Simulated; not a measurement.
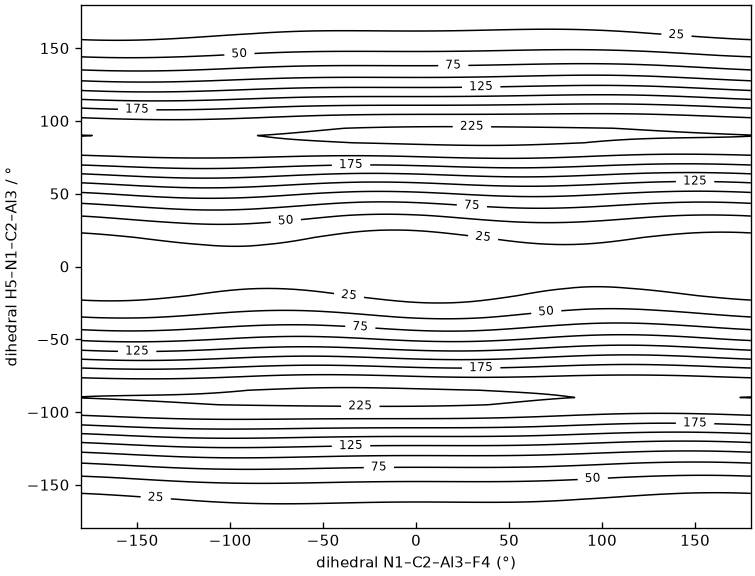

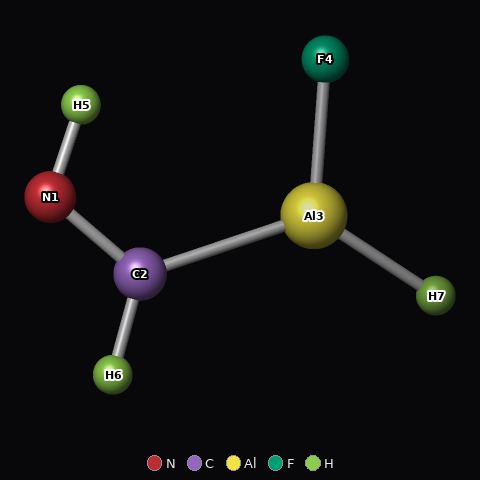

Energy landscape of CH₃AlFN, SMILES N=[CH][AlH][F]. 
- The first coordinate is: dihedral N1–C2–Al3–F4; the second: dihedral H5–N1–C2–Al3.
- Nothing is relaxed (all other coordinates rigid).
- The scan uses a 12 × 12 grid; 74 points were computed and 70 follow by symmetry.
- Points are written as (first, second).
- All energies are given in kJ/mol relative to the lowest grid point.
- The dihedral twists a double bond; near 90° a spin-restricted reference is unreliable.
- Computed with RKS PBE0-D4/def2-TZVP.

Drawn: contour lines labelled in kJ/mol. Between grid points the surface is interpolated. The second picture is the structure at the lowest point.

### Where are the wells?

The lowest grid point is at (0°, 0°). Higher local minima lie near (−180°, −180°) (3.6 kJ/mol above the lowest at that grid point); (−180°, 0°) (3.7 kJ/mol above the lowest at that grid point). The highest grid point, (−30°, −90°), lies 232 kJ/mol above the lowest. On the interpolated surface the easiest way out of the lowest well to the well at (−180°, 0°) passes a barrier of about 17 kJ/mol. Round the minimum the valley is somewhat tilted: raising dihedral N1–C2–Al3–F4 shifts the best value of dihedral H5–N1–C2–Al3 downwards (coupling k₁₂/√(k₁₁k₂₂) about 0.2).

Time for the 74 points that were run: 6.3 min on 1 thread of Arm Neoverse V1 (shared host).
